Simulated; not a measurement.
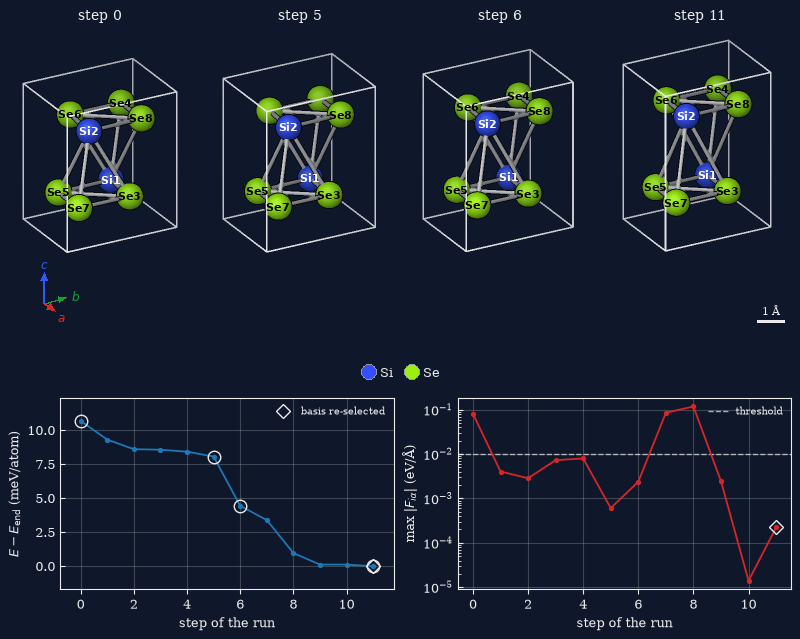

Frames of a relaxation of solid SiSe₃ (built on the Ni3Sn (D0_19)_194 type), marked on the history of the run. Style: ball-and-stick. Shown: the cell of the calculation, slightly off an axis.

Case: Ni3Sn (D0_19) type (P6_3/mmc, No. 194).

Theory: DFT r2SCAN, scalar-relativistic, plane waves, PAW.

Input
```yaml
crystal:
  lattice:
    - [5.9598735906, 0.0, 0.0]
    - [-2.9799367953, 5.1614019328, 0.0]
    - [0.0, 0.0, 5.2400658589]
  atoms:
    - { symbol: Si, position: [0.3333333333, 0.6666666667, 0.25] }
    - { symbol: Si, position: [0.6666666667, 0.3333333333, 0.75] }
    - { symbol: Se, position: [0.8217634036, 0.6435268071, 0.25] }
    - { symbol: Se, position: [0.1782365964, 0.8217634036, 0.75] }
    - { symbol: Se, position: [0.3564731929, 0.1782365964, 0.25] }
    - { symbol: Se, position: [0.1782365964, 0.3564731929, 0.75] }
    - { symbol: Se, position: [0.8217634036, 0.1782365964, 0.25] }
    - { symbol: Se, position: [0.6435268071, 0.8217634036, 0.75] }
basis:
  ecutwfc: 500
kpoints:
  mp_grid: { grid: [6, 6, 8] }
hamiltonian:
  xc: r2scan
scf:
  occupations: { method: gaussian, width: 0.1 }
output:
  forces: true
  stress: true
  eigenvalues: true
relax:
  adjacent_minimum: "off"
  f_tol: 0.01
  max_steps: 80
  cell: { stress_tol: 0.05 }
```

Run as
```bash
dft run input.yaml --threads 1 --pin off --max-ram 2560MiB --backend cpu --events-out ev --progress --plain --runs-dir out
```

> Describe the path.

The energy falls by 10.7 meV per atom in 10 accepted moves (11 points after the start). The largest force component goes from 0.082 to 0.00022 eV/Å. Pressure: 0.96 GPa at the start and 0.00 GPa at the end. At 1 point the geometry stayed and the basis and grid were re-selected for the new cell (energy shift of 0.1 meV per atom at most each time). The largest moves relative to the cell, 0.073 Å, are those of Se3, Se4, Se5, Se6, Se7 and Se8. Se4 goes along [−1 1 0]. Si stays in place. The drawn cell changes as follows: a = b 5.960 → 5.729 Å (−3.9 %), c 5.240 → 5.982 Å (+14.2 %); the volume changes by +5.5 %. Near-neighbour distances that change, for instance: Si1–Se4 3.070 → 3.398 Å, Se3–Se5 3.187 → 2.936 Å, Si1–Se3 2.982 → 2.865 Å, Se3–Se5 (another image) 2.773 → 2.793 Å. The space group stays P6_3/mmc (No. 194). The run took 3.9 min on 1 thread of Intel(R) Xeon(R) 6975P-C (Granite Rapids), with other jobs on the host, peak memory 1 GiB. Energy changes below include the shifts from bases selected anew. From step 0 to 5: volume +2.1 %, energy −2.6 meV per atom. From step 5 to 6: Se atoms move most (0.03 Å), energy −3.6 meV per atom. From step 6 to 11: Se atoms move most (0.03 Å), volume +3.4 %, energy −4.4 meV per atom.

```tsv
step	E − E(0), meV/atom	largest force component, eV/Å	pressure, GPa	volume, Å³/atom	note
0	0.00	0.0816	0.96	20.149	
1	-1.37	0.0041	-0.75	20.868	
2	-2.07	0.0029	-0.07	20.599	
3	-2.11	0.0073	0.02	20.570	
4	-2.26	0.0080	0.02	20.572	
5	-2.62	0.0006	0.05	20.569	
6	-6.24	0.0024	0.30	20.567	
7	-7.29	0.0852	1.60	20.593	
8	-9.71	0.1184	0.44	21.179	
9	-10.56	0.0025	-0.05	21.273	
10	-10.56	0.0000	0.00	21.257	
11	-10.68	0.0002	0.00	21.257	same geometry, new basis
```
